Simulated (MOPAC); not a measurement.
# CClF2 (chlorodifluoromethyl radical): a chain of runs

We compute a structure relaxation (doublet CClF2, PM7), then the energy (triplet C, PM7), then the energy (doublet Cl, PM7), then the energy (doublet F, PM7) of CClF2 and its partners. 

The calculation is run with MOPAC 23.2.5.

8 further runs of the same task are left out: 1 that didn't finish, 7 set aside as unsound or not needed.

**1. The system as given**

CClF2 has 4 atoms, charge 0, and is taken as a doublet. As SMILES, `F[C](F)Cl`. The coordinates come from a PBE0-D4/def2-TZVP relaxation. The run starts from this shape.

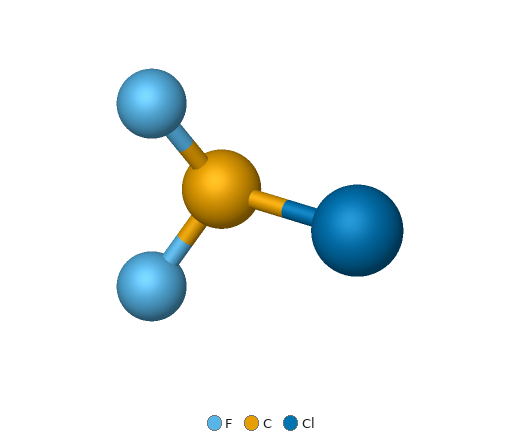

Viewed from a chosen angle; fluorine blue, carbon amber, chlorine blue.

**2. A structure relaxation at PM7 (run 1)**

File mol.mop:

```
PM7 CYCLES=200 GNORM=0.1 DISP UHF THREADS=1 AUX(PRECISION=6)
CClF2 charge 0

F      0.026200 +1     0.169300 +1     1.294600 +1
C     -0.230600 +1    -0.190200 +1     0.056400 +1
F      0.573000 +1    -1.160700 +1    -0.318600 +1
Cl    -0.313000 +1     1.121200 +1    -1.052700 +1
```

Run with:

```sh
$ mopac mol.mop
```

mol.out:

```text
MOPAC v23.2.5
PM7 CALCULATION RESULTS
[...]
 *  GNORM      - EXIT WHEN GRADIENT NORM DROPS BELOW 0.100
[...]
           Empirical Formula: C F2 Cl  =     4 atoms
      MOLECULAR POINT GROUP   :   Cs
[...]
 CYCLE:     1 TIME:   0.000 TIME LEFT:  2.00D  GRAD.:    41.951 HEAT: -79.69692
[...]
 CYCLE:    10 TIME:   0.008 TIME LEFT:  2.00D  GRAD.:     0.057 HEAT: -80.53394
[...]
     SCF FIELD WAS ACHIEVED
[...]
                              SUM =        -80.53394 KCAL/MOL = FINAL HEAT OF FORMATION
          TOTAL ENERGY            =      -1320.12043 EV
          ELECTRONIC ENERGY       =      -2806.69988 EV
          CORE-CORE REPULSION     =       1486.57945 EV
          COSMO AREA              =         90.13 SQUARE ANGSTROMS
          COSMO VOLUME            =         73.05 CUBIC ANGSTROMS
          GRADIENT NORM           =          0.05701          =       0.02851 PER ATOM
          IONIZATION POTENTIAL    =         10.661203 EV
          ALPHA SOMO LUMO (EV)    =        -10.661 -0.115
          BETA  SOMO LUMO (EV)    =        -12.273 -1.489
          NO. OF ALPHA ELECTRONS  =         13
          NO. OF BETA  ELECTRONS  =         12
          MOLECULAR WEIGHT        =         85.4608         POINT GROUP:  Cs
[...]
                             CARTESIAN COORDINATES
   1    F        0.022706678     0.145688312     1.289716785
   2    C       -0.192731376    -0.161644024     0.045852962
   3    F        0.560670680    -1.162941397    -0.297610682
   4   Cl       -0.323458842     1.123504258    -1.058351293
           Empirical Formula: C F2 Cl  =     4 atoms
      MOLECULAR POINT GROUP   :   Cs
[...]
              NET ATOMIC CHARGES AND DIPOLE CONTRIBUTIONS
  ATOM NO.   TYPE          CHARGE      No. of ELECS.   s-Pop       p-Pop       d-Pop
    1          F          -0.161554        7.1616     1.96191     5.19965
    2          C           0.374652        3.6253     1.33704     2.28831
    3          F          -0.161600        7.1616     1.96191     5.19969
    4         Cl          -0.051498        7.0515     1.98480     5.05869     0.00801
 DIPOLE           X         Y         Z       TOTAL
 POINT-CHG.    -0.720     0.221    -0.425     0.865
 HYBRID         0.812    -0.083     0.344     0.885
 SUM            0.092     0.138    -0.082     0.185
[...]
                    (S**2)  =    0.752617
[...]
 * JOB ENDED NORMALLY *
[...]
```

Run time: 0.06 s. Hardware: 1 thread of Arm Neoverse N1, shared host.

The path in brief:

| step | energy from the first frame kept (eV) | largest force (eV/Å) |
| --- | --- | --- |
| 0 | 0.0000 | 1.1122 |
| 1 | -0.0145 | 1.0466 |
| 2 | -0.0210 | 1.2031 |
| 3 | -0.0212 | 1.2525 |
| 4 | -0.0337 | 0.2889 |
| 5 | -0.0354 | 0.2579 |
| 6 | -0.0362 | 0.0451 |
| 7 | -0.0363 | 0.0194 |
| 8 | -0.0363 | 0.0089 |
| 9 | -0.0363 | 0.0016 |

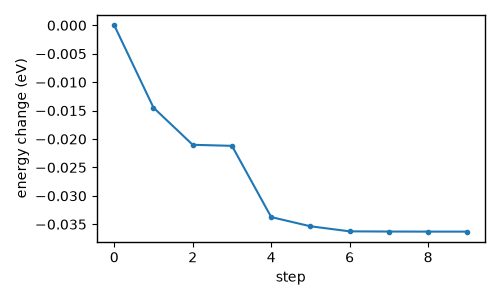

Energy along the run.

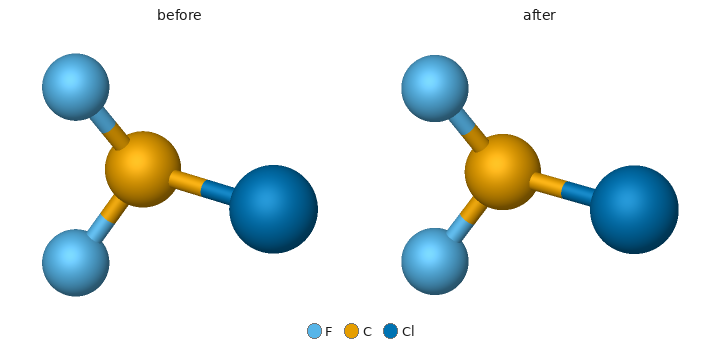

Before and after, at one scale.

After the run. Bond lengths: F1–C2 1.299 Å, C2–F3 1.299 Å, C2–Cl4 1.699 Å. Angles: F1–C2–F3 109.8°, F1–C2–Cl4 117.1°, F3–C2–Cl4 117.1°.

**3. The C atom: a single-point energy at PM7 (run 2)**

File mol.mop:

```
CHARGE=0 DISP UHF TRIPLET 1SCF PM7 AUX(PRECISION=6) THREADS=1
job C

C 0.000000 1 0.000000 1 0.000000 1
```

Run the same way, it converges to -4.25155 Eh (log not shown).

**4. The Cl atom: the energy at PM7 (run 3)**

File calc.mop:

```
pm7 1scf uhf disp doublet aux(precision=6) threads=1
PM7 energy

Cl     0.000000 +1     0.000000 +1     0.000000 +1
```

Run with:

```sh
$ mopac calc.mop
```

calc.out:

```text
MOPAC v23.2.5
PM7 CALCULATION RESULTS
[...]
           Empirical Formula: Cl  =     1 atoms
      MOLECULAR POINT GROUP   :   R3
[...]
     SCF FIELD WAS ACHIEVED
[...]
                              SUM =         28.79094 KCAL/MOL = FINAL HEAT OF FORMATION
          TOTAL ENERGY            =       -265.24998 EV
          ELECTRONIC ENERGY       =       -265.24998 EV
          CORE-CORE REPULSION     =          0.00000 EV
          COSMO AREA              =         52.81 SQUARE ANGSTROMS
          COSMO VOLUME            =         36.09 CUBIC ANGSTROMS
          IONIZATION POTENTIAL    =         11.614026 EV
          ALPHA SOMO LUMO (EV)    =        -11.832 67.785
          BETA  SOMO LUMO (EV)    =        -11.614 -3.835
          NO. OF ALPHA ELECTRONS  =          4
          NO. OF BETA  ELECTRONS  =          3
          MOLECULAR WEIGHT        =         35.4530         POINT GROUP:  R3
[...]
                             CARTESIAN COORDINATES
   1   Cl        0.000000000     0.000000000     0.000000000
           Empirical Formula: Cl  =     1 atoms
      MOLECULAR POINT GROUP   :   R3
          ALPHA EIGENVALUES
 -27.14834 -12.32554 -11.83201 -11.83201  67.78469  68.02271  68.02271  68.74372
  68.74372
[...]
              NET ATOMIC CHARGES AND DIPOLE CONTRIBUTIONS
  ATOM NO.   TYPE          CHARGE      No. of ELECS.   s-Pop       p-Pop       d-Pop
    1         Cl           0.000000        7.0000     1.99988     5.00000     0.00012
 DIPOLE           X         Y         Z       TOTAL
 POINT-CHG.     0.000     0.000     0.000     0.000
 HYBRID         0.000     0.000     0.000     0.000
 SUM            0.000     0.000     0.000     0.000
[...]
                    (S**2)  =    0.750226
[...]
 * JOB ENDED NORMALLY *
[...]
```

Run time: 0.04 s. Hardware: 1 thread of Arm Neoverse N1, shared host.

**5. The F atom: the energy at PM7 (run 4)**

File input.mop:

```
PM7 DISP UHF 1SCF DOUBLET AUX(PRECISION=6) THREADS=1
F, PM7

F      0.000000 1     0.000000 1     0.000000 1
```

Run with:

```sh
$ mopac input.mop
```

input.out:

```text
MOPAC v23.2.5
PM7 CALCULATION RESULTS
[...]
           Empirical Formula: F  =     1 atoms
      MOLECULAR POINT GROUP   :   R3
[...]
     SCF FIELD WAS ACHIEVED
[...]
                              SUM =         18.89000 KCAL/MOL = FINAL HEAT OF FORMATION
          TOTAL ENERGY            =       -462.69609 EV
          ELECTRONIC ENERGY       =       -462.69609 EV
          CORE-CORE REPULSION     =          0.00000 EV
          COSMO AREA              =         37.18 SQUARE ANGSTROMS
          COSMO VOLUME            =         21.31 CUBIC ANGSTROMS
          IONIZATION POTENTIAL    =         12.551385 EV
          ALPHA SOMO LUMO (EV)    =        -12.551
          BETA  SOMO LUMO (EV)    =        -17.252 -3.362
          NO. OF ALPHA ELECTRONS  =          4
          NO. OF BETA  ELECTRONS  =          3
          MOLECULAR WEIGHT        =         18.9984         POINT GROUP:  R3
[...]
                             CARTESIAN COORDINATES
   1    F        0.000000000     0.000000000     0.000000000
           Empirical Formula: F  =     1 atoms
      MOLECULAR POINT GROUP   :   R3
          ALPHA EIGENVALUES
 -42.41299 -15.68498 -15.68498 -12.55138
[...]
              NET ATOMIC CHARGES AND DIPOLE CONTRIBUTIONS
  ATOM NO.   TYPE          CHARGE      No. of ELECS.   s-Pop       p-Pop
    1          F           0.000000        7.0000     2.00000     5.00000
 DIPOLE           X         Y         Z       TOTAL
 POINT-CHG.     0.000     0.000     0.000     0.000
 HYBRID         0.000    -0.000     0.000     0.000
 SUM            0.000    -0.000     0.000     0.000
[...]
                    (S**2)  =    0.750000
[...]
 * JOB ENDED NORMALLY *
[...]
```

It took 0.04 s on 1 thread of Arm Neoverse N1, shared host.

**6. Outcome**

```
                              quantity           value
   run 1, PM7: total energy at the end    -48.51353 Eh
             run 1, PM7: dipole moment          0.19 D
run 1, PM7: HOMO energy (over α and β)       -10.66 eV
run 1, PM7: LUMO energy (over α and β)        -1.49 eV
         run 1, PM7: dispersion energy    -0.19 kJ/mol
         run 1, PM7: heat of formation  -80.5 kcal/mol
                      run 1, PM7: ⟨S²⟩           0.753
                  C atom: total energy     -4.25155 Eh
                 C atom: dipole moment          0.00 D
    C atom: HOMO energy (over α and β)        -8.22 eV
    C atom: LUMO energy (over α and β)         0.63 eV
             C atom: heat of formation  170.9 kcal/mol
                          C atom: ⟨S²⟩           2.000
                 Cl atom: total energy     -9.74776 Eh
                Cl atom: dipole moment          0.00 D
   Cl atom: HOMO energy (over α and β)       -11.61 eV
   Cl atom: LUMO energy (over α and β)        -3.83 eV
            Cl atom: heat of formation   28.8 kcal/mol
                         Cl atom: ⟨S²⟩           0.750
                  F atom: total energy    -17.00377 Eh
                 F atom: dipole moment          0.00 D
    F atom: HOMO energy (over α and β)       -12.55 eV
             F atom: heat of formation   18.9 kcal/mol
                          F atom: ⟨S²⟩           0.750
```

The optimisation (run 1, PM7) took 9 steps and changed the energy by -0.036 eV.
